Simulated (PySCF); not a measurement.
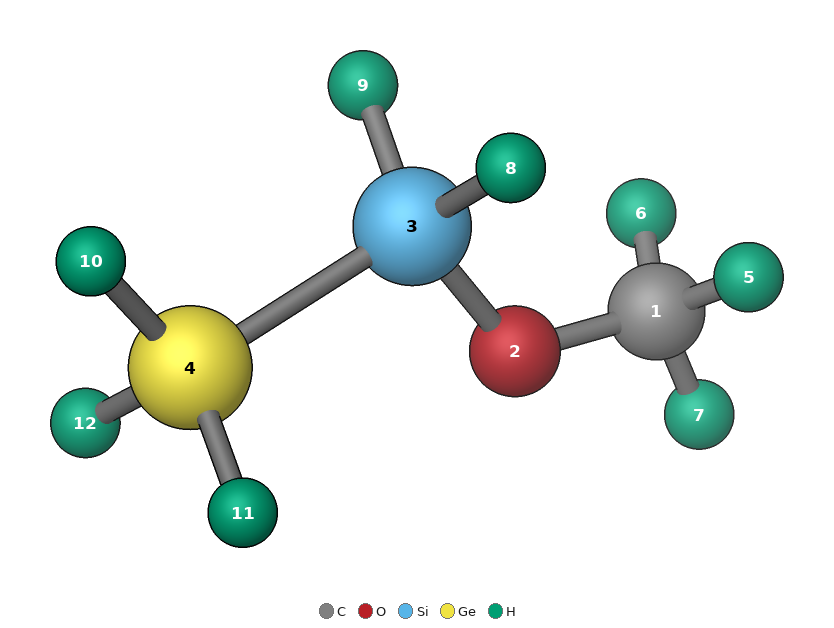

Numbered structure. The geometry was computed by an optimisation with PBE0-D3(BJ)/def2-SVP. No frequency run is at hand to confirm it as a minimum.

Give the bond lengths.

```csv
bond,length (Å)
C1–O2,1.401
C1–H5,1.106
C1–H6,1.106
C1–H7,1.101
O2–Si3,1.668
Si3–Ge4,2.373
Si3–H8,1.501
Si3–H9,1.500
Ge4–H10,1.542
Ge4–H11,1.539
Ge4–H12,1.539
```

Run time: the PBE0-D3(BJ)/def2-SVP geometry optimisation behind this (12 atoms in its input) needed 1.9 min of wall time on one thread of Arm Neoverse V1, with a peak memory of 0.49 GiB. The host was shared, so the time is rough.
